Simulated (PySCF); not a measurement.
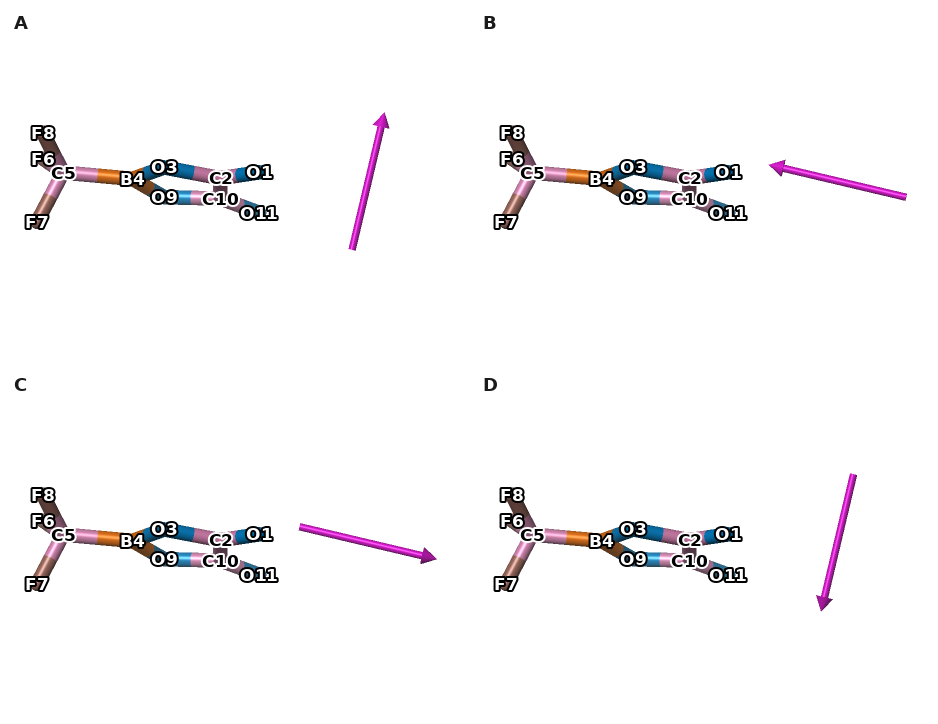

The same molecule four times, each with an arrow. The geometry was computed by an optimisation with GFN2-xTB. No frequency run is at hand to confirm it as a minimum. Properties computed with ωB97X-D/def2-SVPD, gas phase (PySCF 2.14.0).

> Which arrow points along the dipole moment, from the negative to the positive end?

B. The dipole moment is 0.61 D; it points from the side of O1, O11 to the side of F6, F8 (the outermost atoms at the two ends).

The geometry is semi-empirical. Around B such bond lengths and angles can be off by a tenth of an ångström or more and by several degrees, and values that hang on the shape move with them.

Cost: the TDDFT wB97X-D/def2-SVPD run behind this (11 atoms in its input) took 2.6 min (wall time) on one thread (processor not recorded).
